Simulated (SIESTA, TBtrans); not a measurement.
# 1 layer of hexagonal BN between Cu(111) leads, 3.2 Å off each face: electron transport, first of a series, part 4 of 4

How does the conductance change along a series of junctions, the first being 1 layer of hexagonal BN between Cu(111) leads, 3.2 Å off each face? The current runs along the third cell vector; the first and last atoms are layers of the leads.

SIESTA 5.4.2 and TBtrans 5.4.2; PBEsol, numerical atomic orbitals (DZP), PseudoDojo norm-conserving files converted to PSML; Green functions with half-infinite leads (the session's first sound run).

So far, transmission at the Fermi level: step 4 (T(E) at 0 V, 15 atoms, case layers 1) 0.0461; step 6 (16 atoms, case layers 2) 0.00245; step 10 (20 atoms, case layers 4) 6.8e-6.

In doubt: a PseudoDojo file used here is known to give poor structures and forces (steps 4, 6, 8, 10, 12), which bears on pressures, cells, forces and phonons.

### 12. T(E) at 0 V, 23 atoms, case layers 5

This step: PBEsol, numerical atomic orbitals (DZP), PseudoDojo norm-conserving files converted to PSML; Hamiltonian of the periodic cell between leads' self-energies (TBtrans 5.4.2).

TBT.fdf

```
TS.Voltage 0 eV
TBT.HS DEV.TSHS
%block TBT.k
  20 0 0 0.0
  0 20 0 0.0
  0 0 1 0.0
%endblock TBT.k
%block TBT.Contour.line
  from -1.02 eV to 1.02 eV
  delta 0.04 eV
  method mid-rule
%endblock TBT.Contour.line
TBT.T.Bulk true
TBT.DOS.Gf true
TBT.T.Eig 0
TBT.Elecs.Eta 0.0001 eV
%include DEV.fdf
```

Command:

```
> OMP_NUM_THREADS=1 mpirun -n 4 tbtrans TBT.fdf > s4.tbt0.out
```

Output:

```text
[set-up: chosen lines alone; mixer, timer, moment and ruler lines and repeats of a warning are left out throughout]
                           *  WELCOME TO TBtrans  *
reinit: Reading from file TBT.fdf
reinit: System Label: DEV
tbt: Number of transport k-points = 202
tbt: Electronic temperature (reference)             =  300.0000 K
tbt: No applied bias
tbt:           >> Electrodes <<
tbt: >> Left
tbt:   Chemical shift                               =    0.000000 eV
tbt:   Electronic temperature                       =  300.000000 K
[...]
tbt:   Electronic temperature                       =  300.000000 K
tbt:   Electrode self-energy imaginary Eta          =  0.1000E-03 eV
ts:              >> TBtrans contour <<
 Left principal cell is perfect!
 Right principal cell is perfect!
Region (17): [A]-device
  [ 4 -- 20 ]
  [ 1 -- 3 ]
  [ 4 -- 6 ]
  [ 21 -- 23 ]
  [ 18 -- 20 ]
Region (6): [TRI] device region
tbt: [memory] sum of electrode and sparse: 6.906 MB
tbt: Estimated file size of DEV.TBT.nc: 14.945 MB
[...]
Currents (ensure entire Fermi function window):
Left -> Right, V [V] / I [A]:  0.00000     V /  0.00000     A
Left -> Right, V [V] / P [W]:  0.00000     V /  0.00000     W
```

It took 63 s on 4 MPI ranks of Arm Neoverse V2, shared host; peak memory 0.24 GiB.

One spin. Transmission against energy, zero at the Fermi level:

```
energy (eV)  transmission
     -1.000        2.2e-7
     -0.800        2.4e-7
     -0.600        2.7e-7
     -0.400        3.1e-7
     -0.200        5.2e-7
      0.000        4.2e-7
      0.160        1.5e-6
      0.200        4.3e-7
      0.320        1.9e-6
      0.400        6.2e-7
      0.560        7.7e-7
      0.600        6.8e-7
      0.760        7.1e-7
      0.800        6.3e-7
      1.000        5.5e-7
```

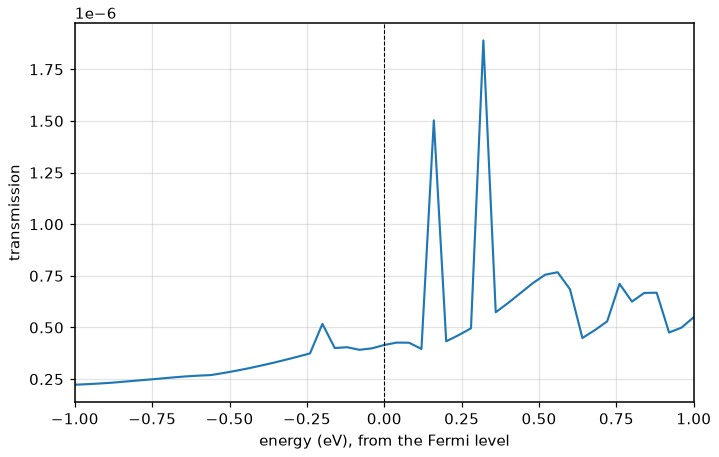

Transmission, plotted against energy.

The conductance is 4.2e-7 G0, 9.0e-6 times that of the case layers 1. Per area that is a resistance of 1780 Ω µm².

### 13. The series together

The series side by side:

```
    case  conductance (G₀)
layers 1           0.04605
layers 2          0.002444
layers 3           1.35e-4
layers 4           6.79e-6
layers 5           4.16e-7
```

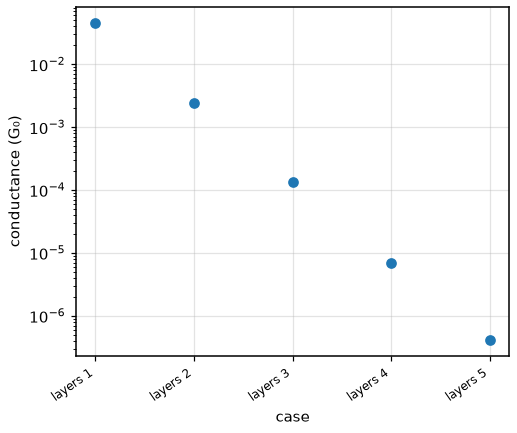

The series as plots.

The runs together. The transmission by energy, zero at the Fermi level:

```
energy (eV)  layers 1  layers 2  layers 3  layers 4  layers 5
     -1.000    0.0391   0.00206    1.0e-4    4.7e-6    2.2e-7
     -0.800    0.0408   0.00214    1.1e-4    5.0e-6    2.4e-7
     -0.600    0.0415   0.00216    1.1e-4    5.2e-6    2.7e-7
     -0.400    0.0431   0.00228    1.2e-4    5.8e-6    3.1e-7
     -0.200    0.0464   0.00245    1.3e-4    6.6e-6    5.2e-7
     -0.120    0.0470   0.00246    1.4e-4    6.8e-6    4.0e-7
      0.000    0.0461   0.00245    1.4e-4    6.8e-6    4.2e-7
      0.200    0.0451   0.00247    1.4e-4    7.1e-6    4.3e-7
      0.400    0.0508   0.00289    1.8e-4    9.2e-6    6.2e-7
      0.520    0.0552   0.00313    2.0e-4    1.0e-5    7.6e-7
      0.560    0.0564   0.00312    2.0e-4    1.0e-5    7.7e-7
      0.600    0.0561   0.00293    1.9e-4    9.5e-6    6.8e-7
      0.800    0.0492   0.00291    1.8e-4    9.3e-6    6.3e-7
      0.840    0.0508   0.00300    1.9e-4    9.7e-6    6.7e-7
      0.880    0.0523   0.00300    1.9e-4    9.7e-6    6.7e-7
      1.000    0.0471   0.00292    1.8e-4    9.0e-6    5.5e-7
```

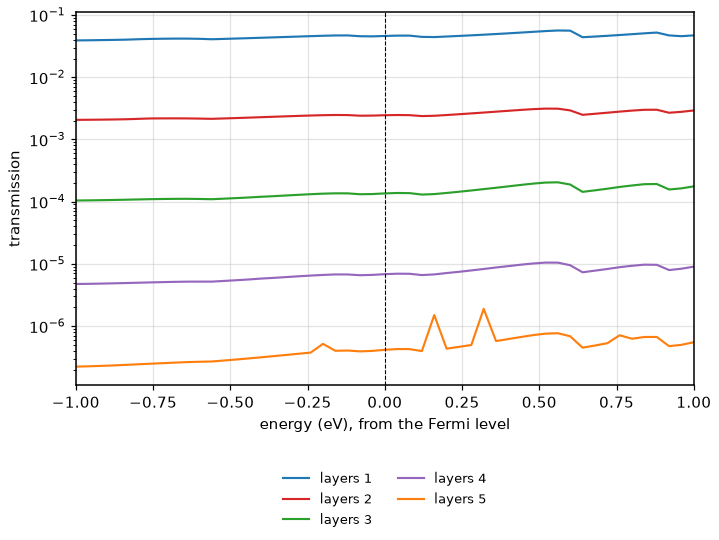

Transmission, plotted against energy.

### 14. Trend over the series

This step: conductance over a series of junctions (SIESTA post-processed).

The members are gathered to read the trend.

The conductance by layers:

```
layers  conductance (G0 = 2e²/h, a cell)
  1.00                            0.0460
  2.00                           0.00244
  3.00                            1.4e-4
  4.00                            6.8e-6
  5.00                            4.2e-7
```

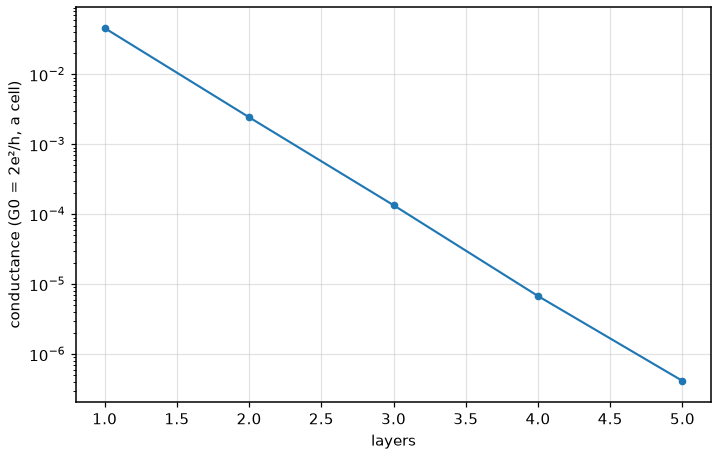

Conductance against layers.

### 15. What came out

```json
{
  "conductance, layers 1": "0.0460 G₀",
  "conductance, layers 5": "4.2e-7 G₀"
}
```

In words: The conductance goes from 0.0460 to 4.2e-7 G0 as the number of layers goes from 1 to 5, falling at every step. Past the first member it decays as exp(−βx) with β = 2.90 per layer. By hand from the second and last members: ln(0.00244 / 4.2e-7) / (5 − 2) = 2.89. In the case layers 1 the junction passes 5.7 % of what the lead's channels allow. The geometry stands as built, unrelaxed. The transverse mesh and the energy step were not refined, so the conductance is not shown to be converged. The spacings between layers are typed values. Of the session's 19 records, 7 are not shown: repeated electrode runs and relaxations, cycles of the same form as earlier ones, some side tests of settings, or summaries that rest on unsound runs.

[Logs are printed without paths, hosts, clocks, repeated set-up lines and the standing remarks that a program may print on its own settings, such as how far it seeks lower states.]

[Hosts, paths, dates, database ids (printed as entryN), source tags and the programs' standing remarks are cut or masked in the printed files.]

[The hand estimate by Mott's formula is printed only where it lies within 25 % of the full integral.]
